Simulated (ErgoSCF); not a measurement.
**COF2 (carbonyl fluoride): levels of theory compared**

Wanted: a comparison of 6 runs (HF/STO-3G, HF/3-21G, HF/cc-pVDZ, HF/def2-SVP, PBE/pcseg-1, PBE0/def2-SVP) of COF2 (carbonyl fluoride). 

The calculation is run with ErgoSCF 3.8.

1 further run of the same task is left out (set aside as unsound or not needed).

## Step 1: The structure to begin with

COF2 has 4 atoms, charge 0, and is taken as a singlet. SMILES: `O=C(F)F`. The coordinates come from a GFN2-xTB relaxation.

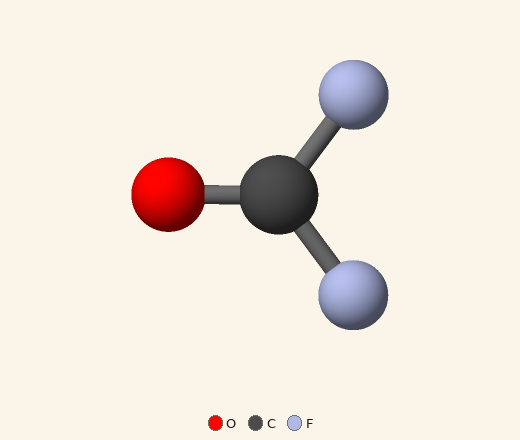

The structure, seen from a chosen angle (oxygen red, carbon dark grey, fluorine light blue).

## Step 2: The energy at HF/STO-3G (run 1)

Contents of molecule.xyz:

```xyz
4
CF2O
O     -1.243810    -0.157330     0.153910
C     -0.102510    -0.013170     0.012900
F      0.851050    -0.823360     0.422470
F      0.495270     0.993860    -0.589280
```

Contents of ergo.in:

```
set_nthreads(1)
molecule "molecule.xyz"
scf.max_number_of_iterations = 120
scf.output_mulliken_pop = 1
tmpdir = "."
basis = "STO-3G"
scf.use_diagonalization = 1
run "HF"
```

The basis set STO-3G is read from a file made from the Basis Set Exchange's data (not shown).

Launch:

```
ergo ergo.in
```

What it wrote:

```text
[...]
INSC SCF_general constructor, number of basis functions: 20
[...]
INSC Energy   1 =       -281.05540363735
[...]
INDE E_LUMO =          0.29469652884
[...]
INSC Energy  12 =       -307.29907955532  ( diff     -0.000000000000739 )
[...]
RESC CONVERGED after  12 iterations.
RESC FINAL ENERGY:       -307.29907955532
[...]
INSC SCF: dipole_moment_x [atomic units] =       0.31204988
INSC SCF: dipole_moment_y [atomic units] =       0.03876140
INSC SCF: dipole_moment_z [atomic units] =      -0.03807387
[...]
```

It took 1.1 s on 1 thread of Arm Neoverse V1, shared host; peak memory 0.26 GiB.

## Step 3: The energy at HF/3-21G (run 2)

molecule.xyz is that of step 2.

Contents of ergo.in:

```
# CF2O, HF
set_nthreads("env")
molecule "molecule.xyz"
scf.max_number_of_iterations = 120
scf.output_mulliken_pop = 1
tmpdir = "."
basis = "3-21G"
scf.use_diagonalization = 1
run "HF"
```

The basis set 3-21G is read from a file made from the Basis Set Exchange's data (not shown).

Launch:

```
ergo ergo.in
```

What it wrote:

```text
[...]
INSC SCF_general constructor, number of basis functions: 36
[...]
INSC Energy   1 =       -210.28893943605
[...]
INDE E_LUMO =          0.16052652028
[...]
INSC Energy  14 =       -309.90371425444  ( diff      0.000000000000284 )
[...]
RESC CONVERGED after  14 iterations.
RESC FINAL ENERGY:       -309.90371425444
[...]
INSC SCF: dipole_moment_x [atomic units] =       0.33272156
INSC SCF: dipole_moment_y [atomic units] =       0.04115410
INSC SCF: dipole_moment_z [atomic units] =      -0.04042755
[...]
```

Run time: 1.4 s. Hardware: 1 thread of Arm Neoverse V1, shared host; peak memory 0.26 GiB.

Run 3 isn't shown in full; the table further down has it.

## Step 4: The energy at HF/def2-SVP (run 4)

molecule.xyz is that of step 3.

Contents of job.ego:

```
set_nthreads("env")
molecule "molecule.xyz"
tmpdir = "."
basis = "def2-SVP"
scf.max_number_of_iterations = 120
scf.output_mulliken_pop = 1
scf.use_diagonalization = 1
spin_polarization = 0
run "HF"
```

The basis set def2-SVP is read from a file made from the Basis Set Exchange's data (not shown).

Launch:

```
ergo job.ego
```

What it wrote:

```text
[...]
INSC SCF_general constructor, number of basis functions: 56
[...]
INSC Energy   1 =       -147.00419719741
[...]
INDE E_LUMO =          0.16360691890
[...]
INSC Energy  14 =       -311.36578331123  ( diff     -0.000000000000909 )
[...]
RESC CONVERGED after  14 iterations.
RESC FINAL ENERGY:       -311.36578331123
[...]
INSC SCF: dipole_moment_x [atomic units] =       0.38373017
INSC SCF: dipole_moment_y [atomic units] =       0.04759955
INSC SCF: dipole_moment_z [atomic units] =      -0.04674083
[...]
```

Run time: 8.7 s. Hardware: 1 thread of Arm Neoverse V1, shared host; peak memory 0.26 GiB.

Run 5 isn't shown in full; the table further down has it.

## Step 5: A single-point energy at PBE0/def2-SVP (run 6)

Contents of ergo.in:

```
set_nthreads(1)
XC.sparse_mode = 0
scf.max_number_of_iterations = 120
scf.use_diagonalization = 1
XC.radint = 1e-11
XC.angint = 41
tmpdir = "."
scf.output_mulliken_pop = 1
charge = 0
basis = "def2-SVP"
molecule_inline Angstrom
O     -1.243810    -0.157330     0.153910
C     -0.102510    -0.013170     0.012900
F      0.851050    -0.823360     0.422470
F      0.495270     0.993860    -0.589280
EOF
run "PBE0"
```

The basis set def2-SVP is read from a file made from the Basis Set Exchange's data (not shown).

Launch:

```
ergo < ergo.in
```

What it wrote:

```text
[...]
INDF Weighted mixed functional:
[...]
INSC Energy   1 =       -154.87094835344
[...]
INDE E_LUMO =         -0.00707469518
[...]
INSC Energy  21 =       -312.47253955152  ( diff     -0.000000001665455 )
[...]
RESC CONVERGED after  21 iterations.
RESC FINAL ENERGY:       -312.47253955152
[...]
INSC SCF: dipole_moment_x [atomic units] =       0.36508407
INSC SCF: dipole_moment_y [atomic units] =       0.04534967
INSC SCF: dipole_moment_z [atomic units] =      -0.04455787
[...]
```

It took 16 s on 1 thread of Arm Neoverse V1, shared host; peak memory 0.26 GiB.

## Step 6: All runs side by side

| run | level | integration grid | radint | energy (Eh) | dipole moment (D) | wall time |
| --- | --- | --- | --- | --- | --- | --- |
| 1 | HF/STO-3G | – | – | -307.299080 | 0.81 | 1.1 s |
| 2 | HF/3-21G | – | – | -309.903714 | 0.86 | 1.4 s |
| 3 | HF/cc-pVDZ | – | – | -311.633886 | 0.95 | 16 s |
| 4 | HF/def2-SVP | – | – | -311.365783 | 0.99 | 8.7 s |
| 5 | PBE/pcseg-1 | Turbo | 1e-11 | -312.662525 | 0.98 | 14 s |
| 6 | PBE0/def2-SVP | Turbo | 1e-11 | -312.472540 | 0.94 | 16 s |

## Step 7: Summary of results

| quantity | value |
| --- | --- |
| run 6: total energy | -312.47254 Eh |
| run 6: dipole moment | 0.94 D |

In words: The dipole moment (its size) runs from 0.81 D (HF/STO-3G) to 0.99 D (HF/def2-SVP). Totals of different functionals can't be ranked against each other. In run 1 the basis is minimal, so the values are rough. All runs together took 57 s, the longest 16 s.
